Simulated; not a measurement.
# States layer by layer in Y/Cu(100)

The density of states of Y/Cu(100), projected onto the atoms of each layer (PBE, 6 × 6 k-points in the plane). Symbols along the top name the layers, the dashed line is the Fermi level. The brightest or darkest 1 % of values share one colour.

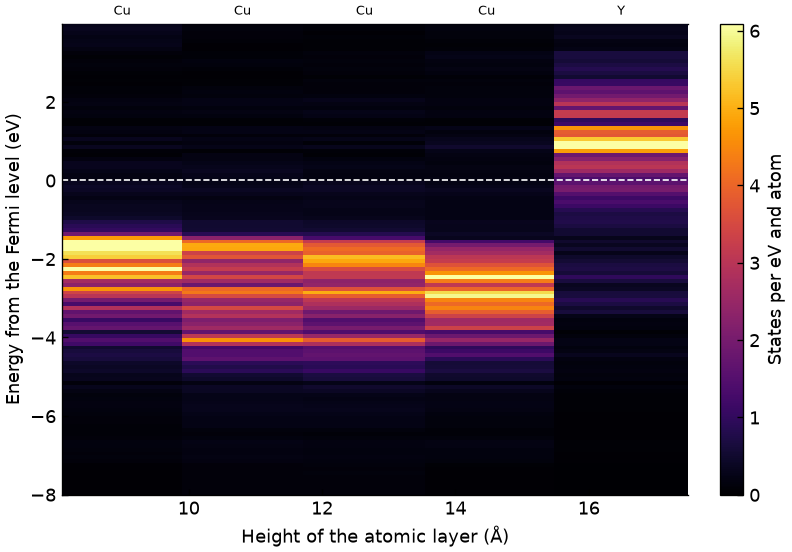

Within 1 eV of the Fermi level the Y layer at 16.5 Å (one atom a cell, where full layers have four) has the most states, 2.52 per eV and atom, and the Cu layers at 12.6 and 14.5 Å the fewest, 0.24. There is one Y atom to 26.1 Å² of surface. Y sits on the upper face alone, in hollows; whether it would rather sit elsewhere isn't told here. The lower face is bare.

Values given without a source come from calculations.

The run (relaxation of atoms and DOS, PBE, YCu16, 17 atoms, k-mesh 6×6×1, cutoff 420 eV) took 7.7 min on 4 threads of Arm Neoverse V1, shared host.
